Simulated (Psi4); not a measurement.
# CHClFNSi (SMILES FC1=N[SiH]1Cl) at SVWN5/6-31G(d) (spherical functions)

What is the vertical ionisation energy of CHClFNSi at SVWN5/6-31G* (spherical functions)? 

The results are computed with Psi4 1.11.

1 further run of the same task is left out (it didn't finish).

## (1) The molecule

The species is CHClFNSi (6 atoms), meant as a singlet with charge 0. SMILES: `FC1=N[SiH]1Cl`. Geometry: relaxed at PBE0-D4/def2-TZVP.

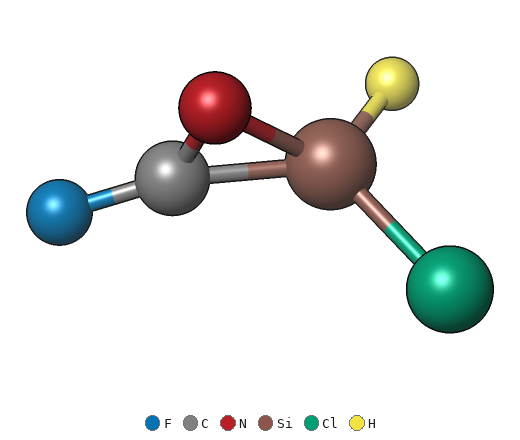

The structure, seen from a chosen angle (fluorine blue, carbon grey, nitrogen red, silicon brown, chlorine teal, hydrogen yellow).

## (2) The energy at SVWN5/6-31G(d) (spherical functions)

chclfnsi.xyz reads:

```xyz
6
CHClFNSi
F      0.158300    -2.281300    -0.638700
C      0.216600    -1.043700    -0.212100
N      1.240300    -0.391700     0.161000
Si    -0.233900     0.593200     0.234800
Cl    -0.525700     2.070200    -1.116500
H     -0.813600     0.989400     1.525400
```

chclfnsi.py reads:

```python
import psi4

psi4.set_memory(2200000000)
psi4.set_num_threads(1)
psi4.core.set_output_file('chclfnsi.out', False)

with open('chclfnsi.xyz') as f:
    atoms = ''.join(f.readlines()[2:])
m = psi4.geometry('0 1\n' + atoms + 'symmetry c1\nno_reorient\nno_com')

options = {'basis': '6-31G*', 'reference': 'rks', 'puream': True, 'e_convergence': 1e-09, 'd_convergence': 1e-08, 'scf_type': 'pk', 'dft_radial_points': 99, 'dft_spherical_points': 590}
psi4.set_options(options)

result, w = psi4.energy("scf", dft_functional={"name": "SVWN5", "x_functionals": {"LDA_X": {}}, "c_functionals": {"LDA_C_VWN": {}}}, return_wfn=True)
psi4.oeprop(w, "LOWDIN_CHARGES", "DIPOLE", "WIBERG_LOWDIN_INDICES")
print(f'scf energy: {result:.10f} Eh')
for k, v in sorted(psi4.core.scalar_variables().items()):
    print(f'{k:45s} {v:18.10f}')
```

The run is started by

```
$ python chclfnsi.py
```

chclfnsi.out:

```text
[...]
  Running in c1 symmetry.
[...]
  Nuclear repulsion =  257.916144657430209
[...]
  Multiplicity = 1
[...]
  Nalpha       = 27
  Nbeta        = 27
[...]
    Number of basis functions: 80
[...]
   @RKS iter   1:  -938.56718943739202    3.50129e-01   9.98368e-03 DIIS/ADIIS
[...]
   @RKS iter  14:  -938.88850983081488   -9.09495e-13   2.66942e-09 DIIS
[...]
    Orbital Energies [Eh]
    ---------------------
    Doubly Occupied:
       1A   -100.313948     2A    -65.179297     3A    -24.148155
       4A    -13.887116     5A     -9.914259     6A     -9.160100
       7A     -7.018249     8A     -7.011177     9A     -7.010499
      10A     -5.090249    11A     -3.532850    12A     -3.530709
      13A     -3.529563    14A     -1.159084    15A     -0.882783
      16A     -0.784527    17A     -0.567329    18A     -0.515529
      19A     -0.453828    20A     -0.443688    21A     -0.403997
      22A     -0.387178    23A     -0.350138    24A     -0.328397
      25A     -0.312471    26A     -0.308160    27A     -0.233242
[...]
  @RKS Final Energy:  -938.88850983081488
   => Energetics <=
    Nuclear Repulsion Energy =            257.9161446574302090
    One-Electron Energy =               -1814.2936340439941887
    Two-Electron Energy =                 685.7616960033872147
    DFT Exchange-Correlation Energy =     -68.2727164476382313
    Empirical Dispersion Energy =           0.0000000000000000
    VV10 Nonlocal Energy =                  0.0000000000000000
    Total Energy =                       -938.8885098308148827
[...]
 Multipole Moments:
 ------------------------------------------------------------------------------------
     Multipole            Electronic (a.u.)      Nuclear  (a.u.)        Total (a.u.)
 ------------------------------------------------------------------------------------
 L = 1.  Multiply by 2.5417464519 to convert [e a0] to [Debye]
 Dipole X            :          2.4293941           -3.0588997           -0.6295056
 Dipole Y            :        -28.0832337           28.2548071            0.1715734
 Dipole Z            :         38.2484260          -37.9113076            0.3371184
 Magnitude           :                                                    0.7344138
[...]
```

Standard output:

```text
scf energy: -938.8885098308 Eh
CURRENT ENERGY                                   -938.8885098308
CURRENT REFERENCE ENERGY                         -938.8885098308
DD SOLVATION ENERGY                                 0.0000000000
DFT FUNCTIONAL TOTAL ENERGY                      -938.8885098308
DFT TOTAL ENERGY                                 -938.8885098308
DFT VV10 ENERGY                                     0.0000000000
DFT XC ENERGY                                     -68.2727164476
GRID ELECTRONS ALPHA                               27.0000001736
GRID ELECTRONS BETA                                27.0000001736
GRID ELECTRONS TOTAL                               54.0000003472
NUCLEAR REPULSION ENERGY                          257.9161446574
ONE-ELECTRON ENERGY                             -1814.2936340440
PCM POLARIZATION ENERGY                             0.0000000000
PE ENERGY                                           0.0000000000
SCF ITERATION ENERGY                             -938.8885098308
SCF ITERATIONS                                     14.0000000000
SCF TOTAL ENERGY                                 -938.8885098308
TWO-ELECTRON ENERGY                               685.7616960034
XC GRID RADIAL POINTS                              99.0000000000
XC GRID SPHERICAL POINTS                          590.0000000000
XC GRID TOTAL POINTS                           333311.0000000000
```

Run time: 11 s. Hardware: 1 thread of Intel Xeon Platinum 8259CL at 2.50GHz (Skylake/Cascade Lake), shared host; peak memory 0.46 GiB.

## (3) The doublet cation

chclfnsi.xyz is that of step 2.

job.py reads:

```python
import psi4

psi4.set_memory('2200 MB')
psi4.set_num_threads(1)
psi4.set_output_file('chclfnsi.out', False)

with open('chclfnsi.xyz') as f:
    atoms = ''.join(f.readlines()[2:])
mol = psi4.geometry('1 2\n' + atoms + 'symmetry c1')

psi4.set_options({
    'basis': '6-31G*',
    'reference': 'uks',
    'puream': True,
    'e_convergence': 1e-09,
    'd_convergence': 1e-08,
    'scf_type': 'pk',
    'dft_radial_points': 99,
    'dft_spherical_points': 590,
    'maxiter': 100,
})

e = psi4.energy('scf', dft_functional={"name": "SVWN5", "x_functionals": {"LDA_X": {}}, "c_functionals": {"LDA_C_VWN": {}}}, molecule=mol)
print('E =', round(e, 9))
```

The run is started by

```
$ python job.py
```

chclfnsi.out:

```text
[...]
  Running in c1 symmetry.
[...]
  Nuclear repulsion =  257.916144657430209
[...]
  Multiplicity = 2
[...]
  Nalpha       = 27
  Nbeta        = 26
[...]
    Number of basis functions: 80
[...]
   @UKS iter   1:  -938.20744606228857    7.09872e-01   9.47968e-03 DIIS/ADIIS
[...]
   @UKS iter  16:  -938.52822374060065   -4.54747e-12   3.22180e-09 DIIS
[...]
   @S^2 Observed:                7.516118898E-01
[...]
    Orbital Energies [Eh]
    ---------------------
    Alpha Occupied:
       1A   -100.539993     2A    -65.438015     3A    -24.406086
       4A    -14.193649     5A    -10.198884     6A     -9.384596
       7A     -7.242680     8A     -7.238019     9A     -7.233627
      10A     -5.347299    11A     -3.790452    12A     -3.789286
      13A     -3.784972    14A     -1.410135    15A     -1.170604
      16A     -1.004828    17A     -0.816384    18A     -0.782530
      19A     -0.703873    20A     -0.686945    21A     -0.671014
      22A     -0.615613    23A     -0.601996    24A     -0.562969
      25A     -0.554827    26A     -0.524560    27A     -0.514503
    Alpha Virtual:
[...]
  @UKS Final Energy:  -938.52822374060065
   => Energetics <=
    Nuclear Repulsion Energy =            257.9161446574302090
    One-Electron Energy =               -1800.9855241750237838
    Two-Electron Energy =                 672.4404038252948794
    DFT Exchange-Correlation Energy =     -67.8992480483020131
    Empirical Dispersion Energy =           0.0000000000000000
    VV10 Nonlocal Energy =                  0.0000000000000000
    Total Energy =                       -938.5282237406006516
[...]
 Multipole Moments:
 ------------------------------------------------------------------------------------
     Multipole            Electronic (a.u.)      Nuclear  (a.u.)        Total (a.u.)
 ------------------------------------------------------------------------------------
 L = 1.  Multiply by 2.5417464519 to convert [e a0] to [Debye]
 Dipole X            :          0.1021812           -0.4624778           -0.3602966
 Dipole Y            :         -1.5821349            1.4357175           -0.1464174
 Dipole Z            :         -1.9480257            2.7001277            0.7521020
 Magnitude           :                                                    0.8467049
[...]
```

Standard output:

```text
E = -938.528223741
```

It took 19 s on 1 thread of Intel Xeon Platinum 8259CL at 2.50GHz (Skylake/Cascade Lake), shared host; peak memory 0.46 GiB.

## (4) Outcome

At SVWN5/6-31G* (spherical functions):

| quantity | value |
| --- | --- |
| singlet CHClFNSi: total energy | -938.88851 Eh |
| singlet CHClFNSi: dipole moment | 1.87 D |
| singlet CHClFNSi: HOMO energy | -6.35 eV |
| singlet CHClFNSi: LUMO energy | -1.78 eV |
| singlet CHClFNSi: HOMO–LUMO gap | 4.57 eV |
| doublet cation: total energy | -938.52822 Eh |
| doublet cation: HOMO energy (highest over α and β) | -14.00 eV |
| doublet cation: LUMO energy (lowest over α and β) | -13.22 eV |
| doublet cation: ⟨S²⟩ | 0.752 |
| vertical ionisation energy (to the doublet cation) | 9.804 eV |

What this shows: The vertical ionisation energy comes to 9.80 eV (946 kJ/mol). −ε(HOMO) before ionisation, 6.35 eV, is 3.46 eV below this ionisation energy.
